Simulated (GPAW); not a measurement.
**Collinear magnetic orders of Fe2 Ru2 Fe2 0001 with GPAW**

Aim: find out whether Fe2 Ru2 Fe2 0001 carries moments, and which collinear order costs least.

Program: GPAW 26.7.0. Level of theory: PBE; plane waves with GPAW's PAW setups, scalar-relativistic. Results are calculated unless marked as measured.

## Step 1: Starting point

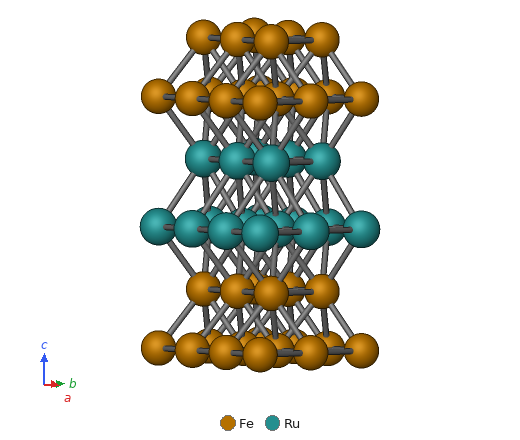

Start, viewed from the side, with the c axis up; iron orange, ruthenium teal. 3×2×1 cells are drawn. Some periodic images of atoms are drawn too.

The cell holds 6 atoms: 4 Fe and 2 Ru. Its edges and angles: a = 2.706 Å, b = 2.706 Å, c = 21.872 Å, α = 90.0°, β = 90.0°, γ = 120.0°. ideal sites on the substrate's mesh, layer spacings from atomic volumes, unrelaxed, 12 A of vacuum. Vacuum lies along c.

As a file:

```cif
data_structure
_symmetry_space_group_name_H-M 'P 1'
_symmetry_Int_Tables_number 1
_cell_length_a 2.7060
_cell_length_b 2.7060
_cell_length_c 21.8716
_cell_angle_alpha 90.000
_cell_angle_beta 90.000
_cell_angle_gamma 120.000
_cell_volume 138.70
loop_
_atom_site_label
_atom_site_type_symbol
_atom_site_fract_x
_atom_site_fract_y
_atom_site_fract_z
_atom_site_occupancy
Fe1 Fe 0.00000 0.00000 0.27433 1
Fe2 Fe 0.33333 0.66667 0.35941 1
Ru3 Ru 0.00000 0.00000 0.45097 1
Ru4 Ru 0.33333 0.66667 0.54903 1
Fe5 Fe 0.00000 0.00000 0.64059 1
Fe6 Fe 0.33333 0.66667 0.72567 1
```

## Step 2: Order 1, typed as ferro ++++

The parallel start comes first: it fits the smallest cell, keeps the most symmetry and shows whether parallel moments form.

Input file order1.py:

```python
import json
import numpy as np
from ase import Atoms
from ase.parallel import paropen, parprint
from gpaw import GPAW

atoms = Atoms(['Fe', 'Fe', 'Ru', 'Ru', 'Fe', 'Fe'],
    cell=[[2.706, 0.0, 0.0],
         [-1.353, 2.343465, 0.0],
         [0.0, 0.0, 21.871613]],
    scaled_positions=[[0.0, 0.0, 0.274328],
         [0.333333, 0.666667, 0.359406],
         [0.0, 0.0, 0.450972],
         [0.333333, 0.666667, 0.549028],
         [0.0, 0.0, 0.640594],
         [0.333333, 0.666667, 0.725672]],
    pbc=True,
    magmoms=[2.6, 2.6, 0.0, 0.0, 2.6, 2.6])
atoms.calc = GPAW(mode={'name': 'pw', 'ecut': 450},
    xc='PBE',
    kpts={'size': (20, 20, 1), 'gamma': True},
    occupations={'name': 'fermi-dirac', 'width': 0.05},
    convergence={'density': 1e-05, 'energy': 1e-05},
    maxiter=200,
    mixer={'name': 'pulay', 'beta': 0.03, 'nmaxold': 8, 'weight': 100},
    symmetry={'tolerance': 1e-4},
    txt='order1.txt')
e = atoms.get_potential_energy(force_consistent=True)
res = {'free_energy': e, 'energy_sigma0': atoms.get_potential_energy(), 'fermi_energy': atoms.calc.get_fermi_level()}
res['moments'] = atoms.get_magnetic_moments().tolist()
res['total'] = atoms.get_magnetic_moment()
parprint('site moments (muB):', np.round(res['moments'], 3))
parprint(f"total moment: {res['total']:.3f} muB")
parprint(f'free energy: {e:.6f} eV')
atoms.calc.write('order1.gpw')
with paropen('results.json', 'w') as f:
    json.dump(res, f)
```

On the command line:

```console
$ OMP_NUM_THREADS=1 mpirun -n 4 gpaw python order1.py > order1.log
```

Numbers of over 12 decimals in the logs are rounded to 6 here.

Log:

```text
site moments (muB): [ 2.743  2.241 -0.177 -0.177  2.241  2.743]
total moment: 9.834 muB
free energy: -52.109183 eV

--- order1.txt ---
Input parameters:
  mode=PW(ecut=450),
  convergence={'density': 1e-05, 'energy': 1e-05},
  kpts=MonkhorstPack(size=(20, 20, 1), gamma=True),
  maxiter=200,
  mixer=Pulay(name='pulay', nmaxold=8, beta=0.03, weight=100, sigma=0.015, g_ss=None),
  occupations=Occupations(name='fermi-dirac', width=0.05),
  symmetry=Symmetry(tolerance=0.0001),
  xc=XC(name='PBE')

Diagonalizing LCAO Hamiltonian
Converting LCAO to pw mode

        Fe

       Fe
        Ru

       Ru
        Fe

       Fe

Atoms  # Å, Bohr magnetons
|   | symbol |         x |        y |         z |    initial magnetic moments |
|---|--------|-----------|----------|-----------|-----------------------------|
| 0 |     Fe |  0.000000 | 0.000000 |  5.999996 | ( 0.0000,  0.0000,  2.6000) |
| 1 |     Fe | -0.000001 | 1.562311 |  7.860789 | ( 0.0000,  0.0000,  2.6000) |
| 2 |     Ru |  0.000000 | 0.000000 |  9.863485 | ( 0.0000,  0.0000,  0.0000) |
| 3 |     Ru | -0.000001 | 1.562311 | 12.008128 | ( 0.0000,  0.0000,  0.0000) |
| 4 |     Fe |  0.000000 | 0.000000 | 14.010824 | ( 0.0000,  0.0000,  2.6000) |
| 5 |     Fe | -0.000001 | 1.562311 | 15.871617 | ( 0.0000,  0.0000,  2.6000) |

Unit cell  # Å
| periodic |         x |        y |         z |   lengths |     angles |
|----------|-----------|----------|-----------|-----------|------------|
|      yes |  2.706000 | 0.000000 |  0.000000 |  2.706000 |  90.000000 |
|      yes | -1.353000 | 2.343465 |  0.000000 |  2.706000 |  90.000000 |
|      yes |  0.000000 | 0.000000 | 21.871613 | 21.871613 | 119.999997 |

Number of symmetries: 6

BZ-sampling:
  Number of BZ points: 400
  Number of IBZ points: 44

  Monkhorst-Pack size: [20, 20, 1]
  Monkhorst-Pack shift: [0.025, 0.025, 0.0]

K-points  # in reciprocal-cell coordinates
|     |                                coordinates |     weight |
|-----|--------------------------------------------|------------|
|   0 | ( -0.00000000,  -0.00000000,   0.00000000) | 0.00250000 |
|   1 | (  0.05000000,  -0.00000000,   0.00000000) | 0.01500000 |
|   2 | (  0.10000000,  -0.05000000,   0.00000000) | 0.01500000 |
|   3 | (  0.10000000,  -0.00000000,   0.00000000) | 0.01500000 |
|   4 | (  0.15000000,  -0.05000000,   0.00000000) | 0.03000000 |
|   5 | (  0.15000000,  -0.00000000,   0.00000000) | 0.01500000 |
|   6 | (  0.20000000,  -0.10000000,   0.00000000) | 0.01500000 |
|   7 | (  0.20000000,  -0.05000000,   0.00000000) | 0.03000000 |
|   8 | (  0.20000000,  -0.00000000,   0.00000000) | 0.01500000 |
|   9 | (  0.25000000,  -0.10000000,   0.00000000) | 0.03000000 |
| ... |                                            |            |
|  43 | (  0.50000000,   0.50000000,   0.00000000) | 0.00750000 |

Plane wave coefficients: 3039
Cutoff: 450.000000 eV

Spin-components: 2 (collinear spins)
Bands:           49
Projectors:      36
Spin-degeneracy: 1
Datatype:        complex128

Parallelization:
  kpt:    4
  domain: 1
  band:   1

Density:
  Valence electrons: 64.0
  Components: 2
  Grid points: [ 14  14 108]
  Charge: 0.0  # |e|

Potential:
  Grid points: [ 14  14 108]

species:
  Fe:
    name:    Iron
    Z:       26.0
    valence: 8
    core:    18
    charge:  0.0  # [|e|]
    compensation charges:
      type: gauss
      rc: 0.33  # [Å]
      lmax: 2
    cutoffs:
      filter: 2.06  # [Å]
      core: 2.67  # [Å]
    projectors
    | kind |    occ | energy [eV] | rcut [Å] |
    |------|--------|-------------|----------|
    |   4s |  2.000 |      -5.291 |    1.164 |
    |   4p |  0.000 |      -1.326 |    1.058 |
    |   3d |  6.000 |      -7.505 |    1.058 |
    |    s |        |      21.920 |    1.164 |
    |    p |        |      25.885 |    1.058 |
    |    d |        |      19.706 |    1.058 |

    Using partial waves for Fe as LCAO basis

  Ru:
    name:    Ruthenium
    Z:       44.0
    valence: 16
    core:    28
    charge:  0.0  # [|e|]
    compensation charges:
      type: gauss
      rc: 0.39  # [Å]
      lmax: 2
    cutoffs:
      filter: 2.16  # [Å]
      core: 1.30  # [Å]
    projectors
    | kind |    occ | energy [eV] | rcut [Å] |
    |------|--------|-------------|----------|
    |   4s |  2.000 |     -76.316 |    1.281 |
    |   5s |  1.000 |      -4.236 |    1.281 |
    |   4p |  6.000 |     -46.423 |    1.286 |
    |   5p |  0.000 |      -0.913 |    1.286 |
    |   4d |  7.000 |      -5.203 |    1.254 |
    |    d |        |      22.008 |    1.254 |

    Using partial waves for Ru as LCAO basis

Reference energy: -384968.068366  # eV

eigensolver:
  PPCG
  Converge bands: occupied
  niter=2

density mixing:
  Pulay-Mixer
  Linear mixing parameters: 0.03
  Old densities: 8
  Fourier metric: weight=100, sigma=0.015

occupation numbers:
  Fermi-Dirac:
    width: 0.0500  # eV

poisson solver:
  ecut: 3600.000000  # eV

xc functional:
  name: PBE with 2 nearest neighbor stencil

convergence criteria:
- Maximum integral of absolute [dens]ity change: 1e-05 electrons / valence electron
- Maximum [total energy] change in last 3 cyles: 1e-05 eV / valence electron
- Maximum integral of absolute [eigenst]ate change: 4e-08 eV^2 / valence electron
maximum number of iterations: 200

SCF iterations
|iter     |      energy | eigst |  dens |  magmom |
|---------|-------------|-------|-------|---------|
|iter:   1|       0s |  -60.292370 | +0.27 |       | +10.4168|
|iter:   2|       4s |  -58.802424 | -0.65 | -0.65 | +10.3074|
|iter:   3|       9s |  -53.854500 | -1.37 | -0.71 | +10.3099|
|iter:   4|      13s |  -53.313522 | -2.32 | -0.98 | +10.2745|
|iter:   5|      18s |  -53.049582 | -1.71 | -1.02 | +10.1723|
|iter:   6|      22s |  -52.106435 | -1.56 | -0.94 | +10.0562|
|iter:   7|      27s |  -52.125659 | -2.73 | -1.24 | +10.0576|
|iter:   8|      31s |  -52.124298 | -3.46 | -1.23 | +10.0572|
|iter:   9|      36s |  -52.063499 | -2.19 | -1.24 | +10.0060|
|iter:  10|      40s |  -52.035713 | -1.97 | -1.29 |  +9.9544|
[... 37 iterations left out ...]
|iter:  48|     202s |  -52.073884c| -8.02c| -4.30 |  +9.8344|
|iter:  49|     204s |  -52.073884c| -8.44c| -4.35 |  +9.8343|
|iter:  50|     206s |  -52.073883c| -8.71c| -4.39 |  +9.8343|
|iter:  51|     208s |  -52.073882c| -8.67c| -4.43 |  +9.8343|
|iter:  52|     210s |  -52.073879c| -8.15c| -4.48 |  +9.8342|
|iter:  53|     212s |  -52.073879c| -8.48c| -4.56 |  +9.8342|
|iter:  54|     214s |  -52.073879c| -8.80c| -4.59 |  +9.8342|
|iter:  55|     217s |  -52.073879c| -7.89c| -4.61 |  +9.8341|
|iter:  56|     219s |  -52.073878c| -8.10c| -4.88 |  +9.8340|
|iter:  57|     221s |  -52.073878c| -8.77c| -5.12c|  +9.8340|

Converged in 57 steps
Energy contributions relative to reference atoms: (reference = -384968.068366)

Energy contributions:
  Kinetic:          32.033724
  Coulomb:         -33.214645
  Zero:              0.170230
  External:          0.000000
  Xc:              -51.027883
  Entropy:          -0.070610
  Spinorbit:         0.000000
  ----------------------------
  Free energy:     -52.109183
  Extrapolated:    -52.073878

dipole moment: (-18.767761, -15.351364, -0.000432)  # |e|*Ang

Total magnetic moment: (0.000000, 0.000000, 9.834034)

Local magnetic moments
|        x |        y |         z |
|----------|----------|-----------|
| 0.000000 | 0.000000 |  2.743206 |  # Fe   0
| 0.000000 | 0.000000 |  2.241136 |  # Fe   1
| 0.000000 | 0.000000 | -0.176555 |  # Ru   2
| 0.000000 | 0.000000 | -0.176560 |  # Ru   3
| 0.000000 | 0.000000 |  2.241126 |  # Fe   4
| 0.000000 | 0.000000 |  2.743205 |  # Fe   5

Fermi level: 4.116
Eigenvalues  # (at kpt = [-0.000, -0.000, 0.000])
| band index |      eig [eV] | occ [0-1] |      eig [eV] | occ [0-1] |
|------------|---------------|-----------|---------------|-----------|
|          0 |       -68.838 |     1.000 |       -68.958 |     1.000 |
|        ... |               |           |               |           |
|         26 |         1.877 |     1.000 |         3.873 |     0.992 |
|         27 |         1.983 |     1.000 |         3.873 |     0.992 |
|         28 |         2.032 |     1.000 |         3.930 |     0.977 |
|         29 |         2.032 |     1.000 |         4.216 |     0.120 |
|         30 |         2.324 |     1.000 |         4.216 |     0.120 |
|         31 |         2.324 |     1.000 |         4.305 |     0.022 |
|         32 |         2.539 |     1.000 |         4.476 |     0.001 |
|         33 |         2.539 |     1.000 |         4.737 |     0.000 |
|         34 |         2.749 |     1.000 |         4.737 |     0.000 |
|         35 |         3.236 |     1.000 |         4.807 |     0.000 |
|         36 |         3.236 |     1.000 |         5.397 |     0.000 |
|         37 |         3.453 |     1.000 |         5.408 |     0.000 |
|         38 |         3.453 |     1.000 |         5.408 |     0.000 |
|         39 |         4.285 |     0.033 |         5.604 |     0.000 |
|         40 |         4.288 |     0.031 |         5.604 |     0.000 |
|         41 |         4.288 |     0.031 |         5.832 |     0.000 |
|        ... |               |           |               |           |
|         48 |        12.551 |     0.000 |        13.031 |     0.000 |

No gap
No difference between direct/indirect transitions
```

Wall time 3.8 min (4 MPI ranks of Arm Neoverse V2, shared host); peak memory 1 GiB.

Spin moment in the augmentation sphere by atom:

| atom | spin moment in the augmentation sphere (μB) |
| --- | --- |
| Fe1 | 2.74 |
| Fe2 | 2.24 |
| Ru3 | -0.18 |
| Ru4 | -0.18 |
| Fe5 | 2.24 |
| Fe6 | 2.74 |

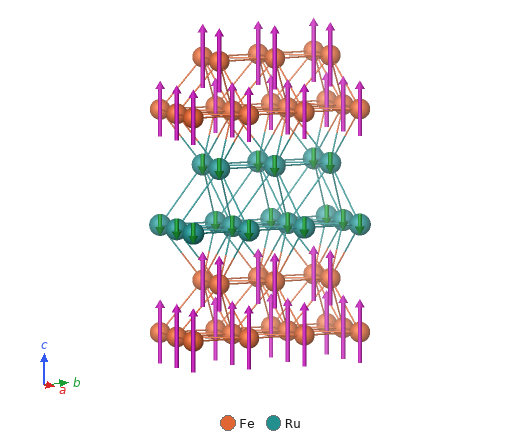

Spin moment in the augmentation sphere as arrows, the longest 2.74 μB. Up and down stand for the sign. Arrows give size and sign along the axis of quantisation, drawn up and down the page. Each arrow also spans its atom, so small moments look longer than they are. The two directions have two colours. 2×3×1 cells are drawn. Some periodic images of atoms are drawn too.

Read from the output:

```
magnetization : 9.834 μB
final state   : ferromagnetic
```

After 57 cycles the largest moment stands at 2.74 μB.

(Part 1 of 2 ends here.)

[Logs and program files are shortened in this print: banners, set-up blocks, solver, clock and traceback lines can be left out without a mark of their own.]

[Logs are printed without paths, hosts, clocks, repeated set-up lines and the standing remarks that a program may print on its own settings, such as how far it seeks lower states.]

[Hosts, paths, dates, database ids (printed as entryN), source tags and the programs' standing remarks are cut or masked in the printed files.]

[Where a cell is said to come from a database of computed structures, the database is the Materials Project.]
